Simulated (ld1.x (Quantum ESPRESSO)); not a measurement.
## Gd: pseudopotential generation (part 1 of 2)

- system: gadolinium (Gd, Z = 64), core [Kr] 4d10 4f7, reference valence 5s2 5p6 5d1 6s1.5 6p0 (an ion of charge +0.5), valence charge 11.
- method: TM semilocal potential, PBEsol, scalar-relativistic, made with ld1.x (Quantum ESPRESSO) 7.5

**Log**
```
     Program LD1 v.7.5
     --------------------------- All-electron run ----------------------------

     Gd
     scalar relativistic calculation

     atomic number is 64.00
     dft =PBESOL   lsd =0 sic =0 latt =0  beta=0.20 tr2=1.0E-14
     Exchange-correlation= PBESOL
                           (   1   4  10   8   0   0   0)
     mesh =1263 r(mesh) = 101.10069 a.u. xmin = -7.00 dx = 0.01250
     1 Ry =  13.60569312 eV, c = 137.03599908

     n l     nl                  e(Ry)          e(Ha)          e(eV)
     1 0     1S 1( 2.00)     -3681.3319     -1840.6659    -50087.0717
     2 0     2S 1( 2.00)      -608.0465      -304.0233     -8272.8942
     2 1     2P 1( 6.00)      -541.1675      -270.5838     -7362.9594
     3 0     3S 1( 2.00)      -134.9562       -67.4781     -1836.1730
     3 1     3P 1( 6.00)      -114.2416       -57.1208     -1554.3358
     4 0     4S 1( 2.00)       -27.3431       -13.6716      -372.0222
     4 1     4P 1( 6.00)       -20.5142       -10.2571      -279.1101
     3 2     3D 1(10.00)       -86.8896       -43.4448     -1182.1930
     5 0     5S 1( 2.00)        -3.8804        -1.9402       -52.7952
     5 1     5P 1( 6.00)        -2.2273        -1.1136       -30.3037
     4 2     4D 1(10.00)       -11.0706        -5.5353      -150.6228
     4 3     4F 1( 7.00)        -0.8642        -0.4321       -11.7586
     5 2     5D 1( 1.00)        -0.3949        -0.1975        -5.3732
     6 0     6S 1( 1.50)        -0.4889        -0.2445        -6.6521
     6 1     6P 1( 0.00)        -0.2523        -0.1262        -3.4330

     final scf error:  4.4E-15 reached in  32 iterations

     Etot =  -22534.357414 Ry,  -11267.178707 Ha, -306595.551698 eV

     Ekin =   24197.659020 Ry,   12098.829510 Ha,  329225.922920 eV
     Encl =  -54965.073119 Ry,  -27482.536560 Ha, -747837.917343 eV
     Eh   =    8722.221716 Ry,    4361.110858 Ha,  118671.872020 eV
     Exc  =    -489.165031 Ry,    -244.582515 Ha,   -6655.429295 eV

     normalization and overlap integrals

     s(1S/1S) =  1.000000  <r> =   0.0219  <r2> =    0.0007  r(max) =   0.0140
     s(2S/2S) =  1.000000  <r> =   0.0933  <r2> =    0.0103  r(max) =   0.0794
     s(2P/2P) =  1.000000  <r> =   0.0824  <r2> =    0.0083  r(max) =   0.0642
     s(3S/3S) =  1.000000  <r> =   0.2445  <r2> =    0.0683  r(max) =   0.2239
     s(3P/3P) =  1.000000  <r> =   0.2431  <r2> =    0.0685  r(max) =   0.2212
     s(4S/4S) =  1.000000  <r> =   0.5529  <r2> =    0.3451  r(max) =   0.5174
     s(4P/4P) =  1.000000  <r> =   0.5853  <r2> =    0.3896  r(max) =   0.5372
     s(3D/3D) =  1.000000  <r> =   0.2212  <r2> =    0.0575  r(max) =   0.1811
     s(5S/5S) =  1.000000  <r> =   1.3320  <r2> =    1.9960  r(max) =   1.1956
     s(5P/5P) =  1.000000  <r> =   1.5600  <r2> =    2.7656  r(max) =   1.3547
     s(4D/4D) =  1.000000  <r> =   0.6361  <r2> =    0.4694  r(max) =   0.5577
     s(4F/4F) =  1.000000  <r> =   0.8654  <r2> =    0.9866  r(max) =   0.5647
     s(5D/5D) =  1.000000  <r> =   2.6796  <r2> =    8.6943  r(max) =   1.9467
     s(6S/6S) =  1.000000  <r> =   3.7953  <r2> =   16.2480  r(max) =   3.2908
     s(6P/6P) =  1.000000  <r> =   5.0030  <r2> =   28.4063  r(max) =   4.2786

     ------------------------ End of All-electron run ------------------------

     --------------------- Generating NC pseudopotential ---------------------

      Generating local pot.: lloc=0, matching radius rcloc =   1.9000

      Wfc   5P  rcut= 1.761  Using Troullier-Martins method

      Wfc   5D  rcut= 1.899  Using Troullier-Martins method

      Wfc   5F  rcut= 1.806  Using Troullier-Martins method

     ------------------- End of pseudopotential generation -------------------

     --------------------------- All-electron run ----------------------------

     Gd
     scalar relativistic calculation

     atomic number is 64.00
     dft =PBESOL   lsd =0 sic =0 latt =0  beta=0.20 tr2=1.0E-14
     Exchange-correlation= PBESOL
                           (   1   4  10   8   0   0   0)
     mesh =1263 r(mesh) = 101.10069 a.u. xmin = -7.00 dx = 0.01250
     1 Ry =  13.60569312 eV, c = 137.03599908

     n l     nl                  e(Ry)          e(Ha)          e(eV)
     1 0     1S 1( 2.00)     -3681.3319     -1840.6659    -50087.0717
     2 0     2S 1( 2.00)      -608.0465      -304.0233     -8272.8942
     2 1     2P 1( 6.00)      -541.1675      -270.5838     -7362.9594
     3 0     3S 1( 2.00)      -134.9562       -67.4781     -1836.1730
     3 1     3P 1( 6.00)      -114.2416       -57.1208     -1554.3358
     4 0     4S 1( 2.00)       -27.3431       -13.6716      -372.0222
     4 1     4P 1( 6.00)       -20.5142       -10.2571      -279.1101
     3 2     3D 1(10.00)       -86.8896       -43.4448     -1182.1930
     5 0     5S 1( 2.00)        -3.8804        -1.9402       -52.7952
     5 1     5P 1( 6.00)        -2.2273        -1.1136       -30.3037
     4 2     4D 1(10.00)       -11.0706        -5.5353      -150.6228
     4 3     4F 1( 7.00)        -0.8642        -0.4321       -11.7586
     5 2     5D 1( 1.00)        -0.3949        -0.1975        -5.3732
     6 0     6S 1( 1.50)        -0.4889        -0.2445        -6.6521
     6 1     6P 1( 0.00)        -0.2523        -0.1262        -3.4330

     final scf error:  4.4E-15 reached in  32 iterations

     Etot =  -22534.357414 Ry,  -11267.178707 Ha, -306595.551698 eV

     Ekin =   24197.659020 Ry,   12098.829510 Ha,  329225.922920 eV
     Encl =  -54965.073119 Ry,  -27482.536560 Ha, -747837.917343 eV
     Eh   =    8722.221716 Ry,    4361.110858 Ha,  118671.872020 eV
     Exc  =    -489.165031 Ry,    -244.582515 Ha,   -6655.429295 eV

     normalization and overlap integrals

     s(1S/1S) =  1.000000  <r> =   0.0219  <r2> =    0.0007  r(max) =   0.0140
     s(2S/2S) =  1.000000  <r> =   0.0933  <r2> =    0.0103  r(max) =   0.0794
     s(2P/2P) =  1.000000  <r> =   0.0824  <r2> =    0.0083  r(max) =   0.0642
     s(3S/3S) =  1.000000  <r> =   0.2445  <r2> =    0.0683  r(max) =   0.2239
     s(3P/3P) =  1.000000  <r> =   0.2431  <r2> =    0.0685  r(max) =   0.2212
     s(4S/4S) =  1.000000  <r> =   0.5529  <r2> =    0.3451  r(max) =   0.5174
     s(4P/4P) =  1.000000  <r> =   0.5853  <r2> =    0.3896  r(max) =   0.5372
     s(3D/3D) =  1.000000  <r> =   0.2212  <r2> =    0.0575  r(max) =   0.1811
     s(5S/5S) =  1.000000  <r> =   1.3320  <r2> =    1.9960  r(max) =   1.1956
     s(5P/5P) =  1.000000  <r> =   1.5600  <r2> =    2.7656  r(max) =   1.3547
     s(4D/4D) =  1.000000  <r> =   0.6361  <r2> =    0.4694  r(max) =   0.5577
     s(4F/4F) =  1.000000  <r> =   0.8654  <r2> =    0.9866  r(max) =   0.5647
     s(5D/5D) =  1.000000  <r> =   2.6796  <r2> =    8.6943  r(max) =   1.9467
     s(6S/6S) =  1.000000  <r> =   3.7953  <r2> =   16.2480  r(max) =   3.2908
     s(6P/6P) =  1.000000  <r> =   5.0030  <r2> =   28.4063  r(max) =   4.2786

     ------------------------ End of All-electron run ------------------------

     Computing logarithmic derivative in   2.05934
     Message from routine run_pseudo:
     Warning: convergence not achieved
     Computing logarithmic derivative in   2.05934
     Computing the partial wave expansion
       no projector for channel:   0
     R is outside the sphere for l=    1 j= 0.00
     R is outside the sphere for l=    2 j= 0.00
     R is outside the sphere for l=    3 j= 0.00

     ---------------------- Testing the pseudopotential ----------------------

     Gd
     scalar relativistic calculation

     atomic number is 64.00   valence charge is 11.00
     dft =PBESOL   lsd =0 sic =0 latt =0  beta=0.20 tr2=1.0E-14
     mesh =1263 r(mesh) = 101.10069 xmin = -7.00 dx = 0.01250

     n l     nl             e AE (Ry)        e PS (Ry)    De AE-PS (Ry)
     1 0     5S   1( 2.00)       -3.88038       -3.88038        0.00000
     2 1     5P   1( 6.00)       -2.22728       -2.22730        0.00001
     3 2     5D   1( 1.00)       -0.39492       -0.39491       -0.00001
     2 0     6S   1( 1.50)       -0.48892       -0.53064        0.04172  !
     3 1     6P   1( 0.00)       -0.25232       -0.25398        0.00167

     eps = 2.3E-13  iter =201

     Etot =  -22534.357414 Ry,  -11267.178707 Ha, -306595.551698 eV
     Etotps =   -74.033758 Ry,     -37.016879 Ha,   -1007.280592 eV

     Ekin =      19.603945 Ry,       9.801973 Ha,     266.725266 eV
     Encl =    -140.249522 Ry,     -70.124761 Ha,   -1908.191963 eV
     Ehrt =      54.462902 Ry,      27.231451 Ha,     741.005527 eV
     Ecxc =      -9.012975 Ry,      -4.506487 Ha,    -122.627769 eV
     Epseu=       1.161892 Ry,       0.580946 Ha,      15.808347 eV

     ---------------------- End of pseudopotential test ----------------------
```

**Output of the test run (extracts)**
```
     ---------------------- Testing the pseudopotential ----------------------

     Gd
     scalar relativistic calculation

     atomic number is 64.00   valence charge is 11.00
     dft =PBESOL   lsd =0 sic =0 latt =0  beta=0.20 tr2=1.0E-14
     mesh =1263 r(mesh) = 101.10069 xmin = -7.00 dx = 0.01250

     n l     nl             e AE (Ry)        e PS (Ry)    De AE-PS (Ry)
     1 0     5S   1( 2.00)       -3.88038       -3.88038        0.00000
     2 1     5P   1( 6.00)       -2.22728       -2.22730        0.00001
     3 2     5D   1( 1.00)       -0.39492       -0.39491       -0.00001
     2 0     6S   1( 1.50)       -0.48892       -0.53064        0.04172  !
     3 1     6P   1( 0.00)       -0.25232       -0.25398        0.00167

     eps = 7.5E-13  iter =201

     Etot =  -22534.357414 Ry,  -11267.178707 Ha, -306595.551698 eV
     Etotps =   -74.033758 Ry,     -37.016879 Ha,   -1007.280592 eV

     Ekin =      19.603945 Ry,       9.801973 Ha,     266.725266 eV
     Encl =    -140.249522 Ry,     -70.124761 Ha,   -1908.191963 eV
     Ehrt =      54.462902 Ry,      27.231451 Ha,     741.005527 eV
     Ecxc =      -9.012975 Ry,      -4.506487 Ha,    -122.627769 eV
     Epseu=       1.161892 Ry,       0.580946 Ha,      15.808347 eV

     ---------------------- End of pseudopotential test ----------------------

     ---------------------- Testing the pseudopotential ----------------------

     Gd
     scalar relativistic calculation

     atomic number is 64.00   valence charge is 11.00
     dft =PBESOL   lsd =0 sic =0 latt =0  beta=0.20 tr2=1.0E-14
     mesh =1263 r(mesh) = 101.10069 xmin = -7.00 dx = 0.01250

     n l     nl             e AE (Ry)        e PS (Ry)    De AE-PS (Ry)
     1 0     5S   1( 2.00)       -3.65769       -3.64408       -0.01362  !
     2 1     5P   1( 6.00)       -2.00468       -1.99235       -0.01233  !
     3 2     5D   1( 1.00)       -0.18776       -0.18027       -0.00749  !
     2 0     6S   1( 2.00)       -0.30490       -0.33661        0.03171  !
     3 1     6P   1( 0.00)       -0.09660       -0.09539       -0.00122

     eps = 2.2E-12  iter =201

     Etot =  -22534.555288 Ry,  -11267.277644 Ha, -306598.243909 eV
     Etotps =   -74.249970 Ry,     -37.124985 Ha,   -1010.222310 eV
     dEtot_ae =      -0.197874 Ry
     dEtot_ps =      -0.216212 Ry,   Delta E=       0.018338 Ry

     Ekin =      19.629783 Ry,       9.814892 Ha,     267.076807 eV
     Encl =    -142.809987 Ry,     -71.404994 Ha,   -1943.028861 eV
     Ehrt =      56.947665 Ry,      28.473832 Ha,     774.812450 eV
     Ecxc =      -9.164051 Ry,      -4.582025 Ha,    -124.683262 eV
     Epseu=       1.146620 Ry,       0.573310 Ha,      15.600557 eV

     ---------------------- End of pseudopotential test ----------------------

     ---------------------- Testing the pseudopotential ----------------------

     Gd
     scalar relativistic calculation

     atomic number is 64.00   valence charge is 11.00
     dft =PBESOL   lsd =0 sic =0 latt =0  beta=0.20 tr2=1.0E-14
     mesh =1263 r(mesh) = 101.10069 xmin = -7.00 dx = 0.01250

     n l     nl             e AE (Ry)        e PS (Ry)    De AE-PS (Ry)
     1 0     5S   1( 2.00)       -4.12513       -4.14221        0.01708  !
     2 1     5P   1( 6.00)       -2.47143       -2.48663        0.01520  !
     3 2     5D   1( 1.00)       -0.61987       -0.62927        0.00939  !
     2 0     6S   1( 1.00)       -0.68328       -0.73719        0.05392  !
     3 1     6P   1( 0.00)       -0.41955       -0.42543        0.00588  !

     eps = 9.0E-15  iter = 99

     Etot =  -22534.064789 Ry,  -11267.032394 Ha, -306591.570326 eV
     Etotps =   -73.717248 Ry,     -36.858624 Ha,   -1002.974257 eV
     dEtot_ae =       0.292625 Ry
     dEtot_ps =       0.316510 Ry,   Delta E=      -0.023884 Ry

     Ekin =      19.530051 Ry,       9.765025 Ha,     265.719879 eV
     Encl =    -137.412322 Ry,     -68.706161 Ha,   -1869.589885 eV
     Ehrt =      51.837601 Ry,      25.918800 Ha,     705.286488 eV
     Ecxc =      -8.850664 Ry,      -4.425332 Ha,    -120.419418 eV
     Epseu=       1.178086 Ry,       0.589043 Ha,      16.028679 eV

     ---------------------- End of pseudopotential test ----------------------

     ---------------------- Testing the pseudopotential ----------------------

     Gd
     scalar relativistic calculation

     atomic number is 64.00   valence charge is 11.00
     dft =PBESOL   lsd =0 sic =0 latt =0  beta=0.20 tr2=1.0E-14
     mesh =1263 r(mesh) = 101.10069 xmin = -7.00 dx = 0.01250

     n l     nl             e AE (Ry)        e PS (Ry)    De AE-PS (Ry)
     1 0     5S   1( 2.00)       -4.67046       -4.73471        0.06424  !
     2 1     5P   1( 6.00)       -3.01324       -3.06960        0.05635  !
     3 2     5D   1( 1.00)       -1.11266       -1.14873        0.03607  !
     2 0     6S   1( 0.00)       -1.09309       -1.18140        0.08830  !
     3 1     6P   1( 0.00)       -0.77495       -0.79608        0.02113  !

     eps = 2.9E-11  iter =201

     Etot =  -22533.179447 Ry,  -11266.589724 Ha, -306579.524643 eV
     Etotps =   -72.761781 Ry,     -36.380890 Ha,    -989.974459 eV
     dEtot_ae =       1.177967 Ry
     dEtot_ps =       1.271977 Ry,   Delta E=      -0.094010 Ry

     Ekin =      19.228464 Ry,       9.614232 Ha,     261.616575 eV
     Encl =    -130.999495 Ry,     -65.499747 Ha,   -1782.338922 eV
     Ehrt =      46.306765 Ry,      23.153383 Ha,     630.035635 eV
     Ecxc =      -8.512033 Ry,      -4.256016 Ha,    -115.812107 eV
     Epseu=       1.214518 Ry,       0.607259 Ha,      16.524360 eV

     ---------------------- End of pseudopotential test ----------------------

     ---------------------- Testing the pseudopotential ----------------------

     Gd
     scalar relativistic calculation

     atomic number is 64.00   valence charge is 11.00
     dft =PBESOL   lsd =0 sic =0 latt =0  beta=0.20 tr2=1.0E-14
     mesh =1263 r(mesh) = 101.10069 xmin = -7.00 dx = 0.01250

     n l     nl             e AE (Ry)        e PS (Ry)    De AE-PS (Ry)
     1 0     5S   1( 2.00)       -3.55129       -3.56206        0.01077  !
     2 1     5P   1( 6.00)       -1.90587       -1.91489        0.00902  !
     3 2     5D   1( 2.00)       -0.12937       -0.13445        0.00508  !
     2 0     6S   1( 1.00)       -0.27152       -0.30760        0.03608  !
     3 1     6P   1( 0.00)       -0.08159       -0.02448       -0.05711  !

     eps = 4.1E-12  iter =201

     Etot =  -22534.424849 Ry,  -11267.212424 Ha, -306596.469197 eV
     Etotps =   -74.084627 Ry,     -37.042313 Ha,   -1007.972696 eV
     dEtot_ae =      -0.067435 Ry
     dEtot_ps =      -0.050869 Ry,   Delta E=      -0.016566 Ry

     Ekin =      20.261406 Ry,      10.130703 Ha,     275.670473 eV
     Encl =    -144.038608 Ry,     -72.019304 Ha,   -1959.745092 eV
     Ehrt =      57.725769 Ry,      28.862885 Ha,     785.399099 eV
     Ecxc =      -9.290281 Ry,      -4.645140 Ha,    -126.400707 eV
     Epseu=       1.257086 Ry,       0.628543 Ha,      17.103532 eV

     ---------------------- End of pseudopotential test ----------------------

     ---------------------- Testing the pseudopotential ----------------------

     Gd
     scalar relativistic calculation

     atomic number is 64.00   valence charge is 11.00
     dft =PBESOL   lsd =0 sic =0 latt =0  beta=0.20 tr2=1.0E-14
     mesh =1263 r(mesh) = 101.10069 xmin = -7.00 dx = 0.01250

     n l     nl             e AE (Ry)        e PS (Ry)    De AE-PS (Ry)
     1 0     5S   1( 2.00)       -4.46358       -4.45514       -0.00844  !
     2 1     5P   1( 5.00)       -2.77494       -2.76355       -0.01139  !
     3 2     5D   1( 1.00)       -0.81404       -0.80379       -0.01025  !
     2 0     6S   1( 2.00)       -0.78783       -0.84748        0.05965  !
     3 1     6P   1( 0.00)       -0.48593       -0.48327       -0.00265

     eps = 6.0E-12  iter =201

     Etot =  -22532.179338 Ry,  -11266.089669 Ha, -306565.917472 eV
     Etotps =   -71.883596 Ry,     -35.941798 Ha,    -978.026150 eV
     dEtot_ae =       2.178075 Ry
     dEtot_ps =       2.150162 Ry,   Delta E=       0.027914 Ry

     Ekin =      19.024398 Ry,       9.512199 Ha,     258.840127 eV
     Encl =    -132.791838 Ry,     -66.395919 Ha,   -1806.724995 eV
     Ehrt =      49.208943 Ry,      24.604471 Ha,     669.521772 eV
     Ecxc =      -8.377258 Ry,      -4.188629 Ha,    -113.978400 eV
     Epseu=       1.052158 Ry,       0.526079 Ha,      14.315346 eV

     ---------------------- End of pseudopotential test ----------------------

     ---------------------- Testing the pseudopotential ----------------------

     Gd
     scalar relativistic calculation

     atomic number is 64.00   valence charge is 11.00
     dft =PBESOL   lsd =0 sic =0 latt =0  beta=0.20 tr2=1.0E-14
     mesh =1263 r(mesh) = 101.10069 xmin = -7.00 dx = 0.01250

     n l     nl             e AE (Ry)        e PS (Ry)    De AE-PS (Ry)
     1 0     5S   1( 2.00)       -3.60010       -3.59986       -0.00025
     2 1     5P   1( 6.00)       -1.95120       -1.95058       -0.00062
     3 2     5D   1( 1.50)       -0.15565       -0.15517       -0.00048
     2 0     6S   1( 1.50)       -0.28673       -0.32082        0.03409  !
     3 1     6P   1( 0.00)       -0.08809       -0.08942        0.00134

     eps = 5.2E-13  iter =201

     Etot =  -22534.493187 Ry,  -11267.246593 Ha, -306597.398981 eV
     Etotps =   -74.169396 Ry,     -37.084698 Ha,   -1009.126044 eV
     dEtot_ae =      -0.135773 Ry
     dEtot_ps =      -0.135638 Ry,   Delta E=      -0.000135 Ry

     Ekin =      19.960578 Ry,       9.980289 Ha,     271.577501 eV
     Encl =    -143.470191 Ry,     -71.735096 Ha,   -1952.011397 eV
     Ehrt =      57.365667 Ry,      28.682833 Ha,     780.499659 eV
     Ecxc =      -9.230585 Ry,      -4.615293 Ha,    -125.588509 eV
     Epseu=       1.205135 Ry,       0.602568 Ha,      16.396702 eV

     ---------------------- End of pseudopotential test ----------------------

     ---------------------- Testing the pseudopotential ----------------------

     Gd
     scalar relativistic calculation

     atomic number is 64.00   valence charge is 11.00
     dft =PBESOL   lsd =0 sic =0 latt =0  beta=0.20 tr2=1.0E-14
     mesh =1263 r(mesh) = 101.10069 xmin = -7.00 dx = 0.01250

     n l     nl             e AE (Ry)        e PS (Ry)    De AE-PS (Ry)
     1 0     5S   1( 2.00)       -5.49289       -5.58034        0.08745  !
     2 1     5P   1( 6.00)       -3.81314       -3.88889        0.07575  !
     3 2     5D   1( 0.00)       -1.81129       -1.86037        0.04908  !
     2 0     6S   1( 0.00)       -1.64208       -1.76890        0.12683  !
     3 1     6P   1( 0.00)       -1.24755       -1.27513        0.02758  !

     eps = 2.4E-11  iter =201

     Etot =  -22531.724731 Ry,  -11265.862365 Ha, -306559.732219 eV
     Etotps =   -71.264349 Ry,     -35.632175 Ha,    -969.600867 eV
     dEtot_ae =       2.632683 Ry
     dEtot_ps =       2.769409 Ry,   Delta E=      -0.136725 Ry

     Ekin =      17.521198 Ry,       8.760599 Ha,     238.388043 eV
     Encl =    -121.119815 Ry,     -60.559907 Ha,   -1647.919031 eV
     Ehrt =      39.139733 Ry,      19.569866 Ha,     532.523193 eV
     Ecxc =      -7.830046 Ry,      -3.915023 Ha,    -106.533209 eV
     Epseu=       1.024581 Ry,       0.512291 Ha,      13.940136 eV

     ---------------------- End of pseudopotential test ----------------------
```

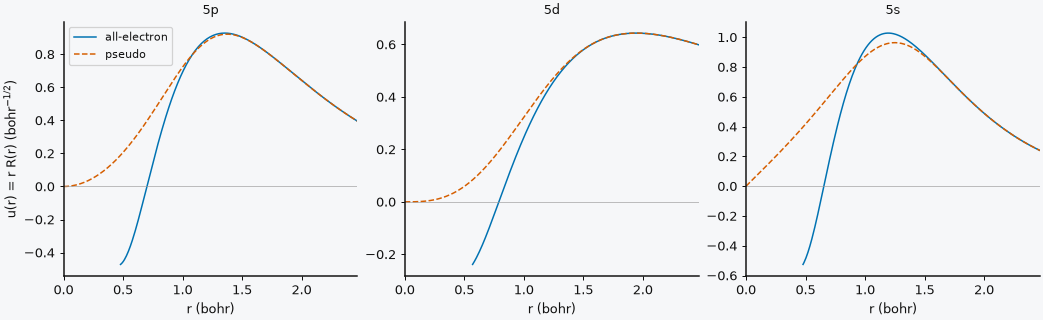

Partial waves u(r) = r R(r), all-electron (solid) and pseudo (dashed). The innermost oscillations of some all-electron curves aren't drawn. Reference configuration 5s2 5p6 5d1 6s1.5 6p0.

- Matching radii: 5p at 1.75 bohr; 5d at 1.90 bohr; 5s at 1.90 bohr. The curves merge smoothly, so the plot gives these only roughly.
- Nodes of the pseudo-waves: 5p has no node; 5d has no node; 5s has no node. The potential isn't sound: the pseudo-atom misses its own reference levels by up to 0.57 eV.

(Continued in part 2.) Outcome of the run: generated; the pseudo-atom misses its reference levels by up to 0.57 eV (6s, which has no pseudo-wave of its own).

Timing: the run behind this took 5.4 s on one thread (processor not recorded).
